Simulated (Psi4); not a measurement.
Single-point calculation, with input and output: GeH3Cl

GeH3Cl, computed with HF/cc-pVTZ, RHF (Psi4 1.11).

The geometry comes from this level: PBE0-D4/def2-TZVP.

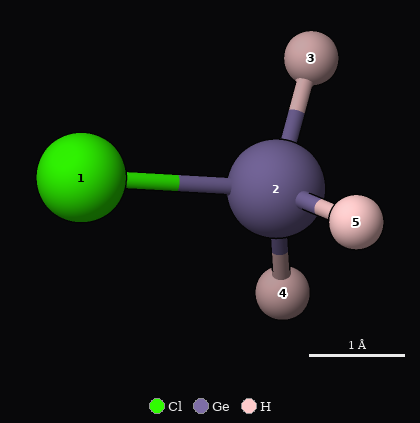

*The input geometry (ball-and-stick view, seen at a tilt; atoms are numbered from 1 in the order of the input). Sticks mark near contacts.*

Bond lengths as drawn: Cl–Ge 2.16 Å and Ge–H 1.53 Å.

### The input (calc.in)
```
memory 1600 mb

molecule {
  Cl    -1.875800    -0.025100     0.641300
  Ge     0.161800    -0.013900    -0.060600
  H      0.160400     0.656200    -1.438100
  H      0.619000    -1.473700    -0.140600
  H      0.984500     0.782900     0.956700
  symmetry c1
}

set basis cc-pVTZ
set scf_type df
set guess sap

energy("scf")
print_variables()
```

Hardware: 1 thread of Intel Xeon (Sapphire Rapids), 16 GiB of memory available, shared host.

Run as:
```bash
psi4 calc.in calc.out -n 1
```

### Output
```
Psi4 1.11 release

   => Loading Basis Set <=

    Name: CC-PVTZ
    Role: ORBITAL
    Keyword: BASIS

         ---------------------------------------------------------
                                   SCF
                              RHF Reference
                        1 Threads,   1525 MiB Core
         ---------------------------------------------------------

  ==> Geometry <==

    Molecular point group: c1
    Full point group: C1

    Geometry (in Angstrom), charge = 0, multiplicity = 1:

       Center              X                  Y                   Z               Mass
    ------------   -----------------  -----------------  -----------------  -----------------
         CL          -1.412438366614    -0.007764350384     0.486546249779    34.968852682000
         GE           0.625161633386     0.003435649616    -0.215353750221    73.921177761000
         H            0.623761633386     0.673535649616    -1.592853750221     1.007825032230
         H            1.082361633386    -1.456364350384    -0.295353750221     1.007825032230
         H            1.447861633386     0.800235649616     0.801946249779     1.007825032230

  Running in c1 symmetry.

  Rotational constants: A =      2.60130  B =      0.14366  C =      0.14366 [cm^-1]
  Rotational constants: A =  77984.95348  B =   4306.94868  C =   4306.93937 [MHz]
  Nuclear repulsion =  176.393821920947829

  Charge       = 0
  Multiplicity = 1
  Electrons    = 52
  Nalpha       = 26
  Nbeta        = 26

  ==> Algorithm <==

  SCF Algorithm Type is DF.
  DIIS enabled.
  MOM disabled.
  Fractional occupation disabled.
  Guess Type is SAP.
  Energy threshold   = 1.00e-06
  Density threshold  = 1.00e-06
  Integral threshold = 1.00e-12

  ==> Primary Basis <==

  Basis Set: CC-PVTZ
    Blend: CC-PVTZ
    Number of shells: 45
    Number of basis functions: 119
    Number of Cartesian functions: 133
    Spherical Harmonics?: true
    Max angular momentum: 3

   => Loading Basis Set <=

    Name: (CC-PVTZ AUX)
    Role: JKFIT
    Keyword: DF_BASIS_SCF

  ==> Integral Setup <==

  DFHelper Memory: AOs need 0.048 GiB; user supplied 1.118 GiB.
  SCF_SUBTYPE=INCORE selected. In-core MEM_DF algorithm will be used.
  Using in-core AOs.

  ==> MemDFJK: Density-Fitted J/K Matrices <==

    J tasked:                   Yes
    K tasked:                   Yes
    wK tasked:                   No
    Memory [MiB]:              1144
    Algorithm:                 Core
    Schwarz Cutoff:           1E-12
    Mask sparsity (%):       0.0000
    Fitting Condition:        1E-10

   => Auxiliary Basis Set <=

  Basis Set: (CC-PVTZ AUX)
    Blend: CC-PVTZ-JKFIT
    Number of shells: 118
    Number of basis functions: 418
    Number of Cartesian functions: 519
    Spherical Harmonics?: true
    Max angular momentum: 4

  Minimum eigenvalue in the overlap matrix is 2.2374856045E-03.
  Reciprocal condition number of the overlap matrix is 4.5219437149E-04.
    Using symmetric orthogonalization.

  ==> Pre-Iterations <==

  ==> SAP guess <==

   => Molecular Quadrature <=

    Radial Scheme          =       TREUTLER
    Pruning Scheme         =           NONE
    Nuclear Scheme         =       TREUTLER

    Blocking Scheme        =         OCTREE
    BS radius alpha        =              1
    Pruning alpha          =              1
    Radial Points          =             75
    Spherical Points       =            302
    Total Points           =         108367
    Total Blocks           =            860
    Max Points             =            256
    Max Functions          =            119
    Weights Tolerance      =       1.00E-15

   -------------------------------------------------------
    Irrep   Nso     Nmo     Nalpha   Nbeta   Ndocc  Nsocc
   -------------------------------------------------------
     A        119     119      26      26      26       0
   -------------------------------------------------------
    Total     119     119      26      26      26       0
   -------------------------------------------------------

  ==> Iterations <==

                           Total Energy        Delta E     RMS |[F,P]|

   @DF-RHF iter   1: -2536.27931332360822   -2.53628e+03   7.86605e-03 DIIS/ADIIS
   @DF-RHF iter   2: -2536.65395316176455   -3.74640e-01   2.82511e-03 DIIS/ADIIS
   @DF-RHF iter   3: -2536.70752320186875   -5.35700e-02   6.71369e-04 DIIS/ADIIS
   @DF-RHF iter   4: -2536.70981106651197   -2.28786e-03   1.45796e-04 DIIS/ADIIS
   @DF-RHF iter   5: -2536.70996816513798   -1.57099e-04   4.03939e-05 DIIS
   @DF-RHF iter   6: -2536.70998549331080   -1.73282e-05   7.40691e-06 DIIS
   @DF-RHF iter   7: -2536.70998630374243   -8.10432e-07   1.57963e-06 DIIS
   @DF-RHF iter   8: -2536.70998635248225   -4.87398e-08   4.42142e-07 DIIS
  Energy and wave function converged.

  ==> Post-Iterations <==

    Orbital Energies [Eh]
    ---------------------

    Doubly Occupied:

       1A   -405.266405     2A   -104.819242     3A    -52.172859
       4A    -46.260758     5A    -46.259748     6A    -46.259748
       7A    -10.545294     8A     -8.011834     9A     -8.010558
      10A     -8.010558    11A     -7.218654    12A     -5.195719
      13A     -5.192919    14A     -5.192919    15A     -1.672632
      16A     -1.669599    17A     -1.669599    18A     -1.664863
      19A     -1.664863    20A     -1.078722    21A     -0.739648
      22A     -0.518214    23A     -0.518203    24A     -0.506042
      25A     -0.442498    26A     -0.442492

    Virtual:

      27A      0.099587    28A      0.151807    29A      0.151822
      30A      0.153788    31A      0.259226    32A      0.259230
      33A      0.274533    34A      0.297353    35A      0.348830
      36A      0.348836    37A      0.404277    38A      0.404277
      39A      0.404302    40A      0.493737    41A      0.549499
      42A      0.549512    43A      0.597591    44A      0.597605
      45A      0.679198    46A      0.729944    47A      0.729947
      48A      0.790510    49A      0.795757    50A      0.798250
      51A      0.798266    52A      0.964566    53A      0.964589
      54A      0.980734    55A      1.187538    56A      1.214147
      57A      1.214160    58A      1.245474    59A      1.245480
      60A      1.322542    61A      1.360477    62A      1.360482
      63A      1.416906    64A      1.485791    65A      1.485797
      66A      1.516899    67A      1.516922    68A      1.524575
      69A      1.556733    70A      1.680527    71A      1.763846
      72A      1.763852    73A      2.012165    74A      2.012196
      75A      2.075765    76A      2.284895    77A      2.284895
      78A      2.343600    79A      2.343601    80A      2.375803
      81A      2.423121    82A      2.426574    83A      2.471638
      84A      2.471640    85A      2.624269    86A      2.624274
      87A      2.631749    88A      2.691975    89A      2.748788
      90A      2.748790    91A      3.057883    92A      3.057903
      93A      3.197850    94A      3.418918    95A      3.482367
      96A      3.482368    97A      3.610627    98A      3.612979
      99A      3.612985   100A      3.760509   101A      3.792357
     102A      3.792406   103A      3.927863   104A      3.927918
     105A      3.953864   106A      4.020639   107A      4.141785
     108A      4.141798   109A      4.186847   110A      4.235423
     111A      4.346334   112A      4.346343   113A      4.378504
     114A      4.462261   115A      4.462283   116A      4.986080
     117A      4.986118   118A      5.085221   119A      5.348283

    Final Occupation by Irrep:
              A
    DOCC [    26 ]
    NA   [    26 ]
    NB   [    26 ]

  @DF-RHF Final Energy: -2536.70998635248225

   => Energetics <=

    Nuclear Repulsion Energy =            176.3938219209478291
    One-Electron Energy =               -3884.1983706869682464
    Two-Electron Energy =                1171.0945624135385970
    Total Energy =                      -2536.7099863524817920

Computation Completed

Properties will be evaluated at   0.000000,   0.000000,   0.000000 [a0]

Properties computed using the SCF density matrix

 Multipole Moments:

 ------------------------------------------------------------------------------------
     Multipole            Electronic (a.u.)      Nuclear  (a.u.)        Total (a.u.)
 ------------------------------------------------------------------------------------

 L = 1.  Multiply by 2.5417464519 to convert [e a0] to [Debye]
 Dipole X            :          2.4122754           -1.6106042            0.8016711
 Dipole Y            :          0.0131480           -0.0087801            0.0043679
 Dipole Z            :         -0.8312687            0.5550220           -0.2762467
 Magnitude           :                                                    0.8479434

 ------------------------------------------------------------------------------------

	total time  =          4 seconds =       0.07 minutes

  Variable Map:
  ----------------------------------------------------------------------------
  "CURRENT ENERGY"           =>   -2536.709986352482
  "CURRENT REFERENCE ENERGY" =>   -2536.709986352482
  "DD SOLVATION ENERGY"      =>       0.000000000000
  "HF KINETIC ENERGY"        =>    2536.791118932751
  "HF POTENTIAL ENERGY"      =>   -5073.501105285233
  "HF TOTAL ENERGY"          =>   -2536.709986352482
  "HF VIRIAL RATIO"          =>       1.999968017635
  "NUCLEAR REPULSION ENERGY" =>     176.393821920948
  "ONE-ELECTRON ENERGY"      =>   -3884.198370686968
  "PCM POLARIZATION ENERGY"  =>       0.000000000000
  "PE ENERGY"                =>       0.000000000000
  "SCF ITERATION ENERGY"     =>   -2536.709986352482
  "SCF ITERATIONS"           =>       8.000000000000
  "SCF TOTAL ENERGY"         =>   -2536.709986352482
  "TWO-ELECTRON ENERGY"      =>    1171.094562413539
  "XC GRID RADIAL POINTS"    =>      75.000000000000
  "XC GRID SPHERICAL POINTS" =>     302.000000000000
  "XC GRID TOTAL POINTS"     =>  108367.000000000000

  Array Variable Map:
  ----------------------------------------------------------------------------
  "CURRENT DIPOLE"           =>       0.801671148096 ... -0.276246741062 1 by 3
  "SCF DIPOLE"               =>       0.801671148096 ... -0.276246741062 1 by 3
  "SCF TOTAL ENERGIES"       =>   -2536.279313323608 ... -2536.709986352482 1 by 8

    Psi4 run time: 0:00:03.52
```

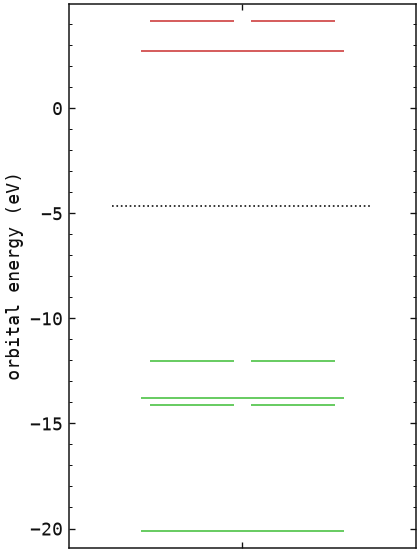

*Orbital energies near the frontier; the dotted line parts filled from empty levels, and levels within 0.02 eV of each other stand side by side.*

Highest filled −12.04 eV, lowest empty 2.71 eV, 14.75 eV apart.

### Key numbers

- outcome: converged
- total energy: −2536.709986 hartree
- basis functions: 119
- HOMO: −12.04 eV
- LUMO: 2.71 eV
- dipole moment: 2.16 D
- wall time: 4.8 s
- peak memory: 0.57 GiB
